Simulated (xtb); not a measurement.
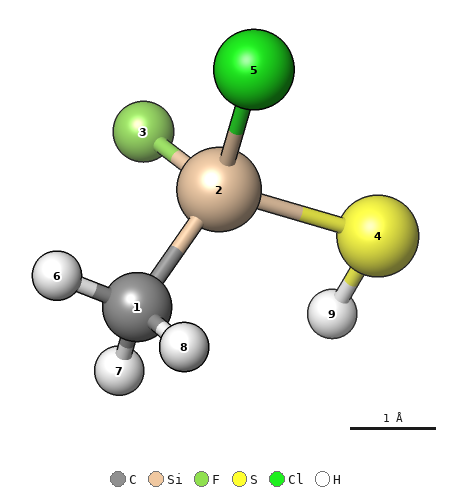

Fig. 1: The structure (ball-and-stick view, seen at a tilt; atoms are numbered from 1 in the order of the input).

Polarizability calculation of CH₄ClFSSi

CH₄ClFSSi, SMILES C[Si](F)(S)Cl, computed with PTB (xtb 6.7.1 later snapshot).

The geometry comes from this level: PBE0-D4/def2-TZVP.

The input (geom.xyz)
```
9

C     -0.22790    -0.92320    -0.72520
Si     0.53610     0.48050     0.19320
F      1.58000    -0.12750     1.23130
S     -0.83910     1.73690     1.19840
Cl     1.56710     1.71220    -1.06510
H      0.54860    -1.51560    -1.21450
H     -0.77740    -1.57270    -0.03950
H     -0.91950    -0.55210    -1.48300
H     -1.37930     0.71510     1.88740
```

File input.inp
```
$chrg 0
$spin 0
$end
```

Command:
```bash
xtb geom.xyz --ptb --alpha --input input.inp -P 1 | tee out.txt
```

What the program printed
```
* xtb version 6.7.1
   ID    Z sym.   atoms
    1    6 C      1
    2   14 Si     2
    3    9 F      3
    4   16 S      4
    5   17 Cl     5
    6    1 H      6-9

           -------------------------------------------------
          |                Calculation Setup                |
           -------------------------------------------------

          program call               : xtb geom.xyz --ptb --alpha --input input.inp -P 1
          coordinate file            : geom.xyz
          omp threads                :                     1

           -------------------------------------------------
          |                      P T B                      |
           -------------------------------------------------

                              @@@ @

          ...................................................
          :                      SETUP                      :
          :.................................................:
          :  # atomic orbitals                  85          :
          :  # shells                           37          :
          :  # electrons                        32          :
          :  # open shells                       0          :
          :  max. iterations                     2          :
          :  Hamiltonian                       PTB          :
          :  PC potential                    false          :
          :  electronic temp.          300.0000000     K    :
          :  -> integral cutoff          0.2500000E+02      :
          :  verbosity level                     2          :
          ...................................................

          --- Calculation progress: ---
              1st iteration...
              2nd iteration...
          --- Two-step SCF done. ---

           -------------------------------------------------
          |                Property Printout                |
           -------------------------------------------------

    * Orbital Energies and Occupations

         #    Occupation            Energy/Eh            Energy/eV
      -------------------------------------------------------------
         1        2.0000           -1.3362052             -36.3600
       ...           ...                  ...                  ...
         4        2.0000           -0.8202994             -22.3215
         5        2.0000           -0.7413482             -20.1731
         6        2.0000           -0.6067039             -16.5093
         7        2.0000           -0.5973149             -16.2538
         8        2.0000           -0.5721020             -15.5677
         9        2.0000           -0.5238044             -14.2534
        10        2.0000           -0.5172278             -14.0745
        11        2.0000           -0.4886072             -13.2957
        12        2.0000           -0.4679914             -12.7347
        13        2.0000           -0.4499911             -12.2449
        14        2.0000           -0.4465664             -12.1517
        15        2.0000           -0.4199694             -11.4279
        16        2.0000           -0.3684690             -10.0266 (HOMO)
        17                          0.1024896               2.7889 (LUMO)
        18                          0.1267826               3.4499
        19                          0.1481674               4.0318
        20                          0.1631329               4.4391
        21                          0.1791202               4.8741
        22                          0.2156969               5.8694
        23                          0.2225718               6.0565
        24                          0.2394391               6.5155
        25                          0.2534793               6.8975
        26                          0.2729551               7.4275
        27                          0.2837656               7.7217
       ...                                ...                  ...
        85                        148.1438927            4031.2005
      -------------------------------------------------------------
                  HL-Gap            0.4709586 Eh           12.8154 eV
             Fermi-level            0.0000000 Eh            0.0000 eV

    * Atomic partial charges (q)     Shell populations (p)
    ------------------------------------------------------------------------------------
      #  sym   q                     1          2          3          4          5
    ------------------------------------------------------------------------------------
      1  C    -0.31252               0.56807    0.29222    2.26722    1.04247    0.14254
      2  Si    0.66461               0.58697    0.12560    1.44070    0.39657    0.78555
      3  F    -0.32160               1.33009    0.47486    3.96737    1.53352    0.01576
      4  S    -0.00270               1.14463    0.42274    3.34506    0.99683    0.09345
      5  Cl   -0.12672               1.31973    0.51211    4.08140    1.17682    0.03665
      6  H     0.04676               0.66267    0.13005    0.16051
      7  H     0.04515               0.66159    0.13231    0.16095
      8  H     0.04346               0.66418    0.13105    0.16131
      9  H    -0.03644               0.65752    0.15791    0.22101
    ------------------------------------------------------------------------------------
      total:   0.00000

Wiberg/Mayer (AO) data.
largest (>0.10) Wiberg bond orders for each atom

 ---------------------------------------------------------------------------
     #   Z sym  total        # sym  WBO       # sym  WBO       # sym  WBO
 ---------------------------------------------------------------------------
     1   6      3.993 --     8      1.013     6      1.008     7      1.006
                             2      0.914
     2  14      3.793 --     4      0.993     3      0.986     1      0.914
                             5      0.893
     3   9      1.077 --     2      0.986
     4  16      2.123 --     9      1.046     2      0.993
     5  17      0.985 --     2      0.893
     6   1      1.055 --     1      1.008
     7   1      1.056 --     1      1.006
     8   1      1.061 --     1      1.013
     9   1      1.109 --     4      1.046
 ---------------------------------------------------------------------------

Topologies differ in total number of bonds
Writing topology from bond orders to xtbtopo.mol

 --------------------------------------
    Molecular dipole moment (a.u.)
    X        Y        Z
 --------------------------------------
   -0.7169  -0.7309  -0.1303
 --------------------------------------
    Total dipole moment (a.u. / Debye):
    1.0321   2.6233

 --------------------------------------
    Molecular quadrupole tensor: (a.u.)
         X         Y         Z
    X   -0.5463
    Y    0.5103   -1.1858
    Z   -5.0344    0.4406    1.7321

 --------------------------------------
    Numerical polarizability tensor: (a.u.)
         X         Y         Z
    X   54.7892    1.9423   -8.5596
    Y    1.9423   59.1716   -1.1095
    Z   -8.5596   -1.1095   55.6315
 --------------------------------------
    Total isotropic dipole polarizability (a.u. / Å³):
   56.5308   8.3770

------------------------------------------------------------------------
------------------------------------------------------------------------
 total:
 *  cpu-time:     0 d,  0 h,  0 min,  0.032 sec
 * ratio c/w:     1.000 speedup
 SCF:
 *  cpu-time:     0 d,  0 h,  0 min,  0.031 sec
 * ratio c/w:     1.000 speedup
```

Standard error
```
normal termination of xtb
```

Summary

```tsv
quantity	value
outcome	converged
electrons treated	32
HOMO	−10.03 eV
LUMO	2.79 eV
dipole moment	2.62 D
hardware	1 thread of Arm Neoverse V1, 24 GiB of memory available, shared host
peak memory	0.075 GiB
```
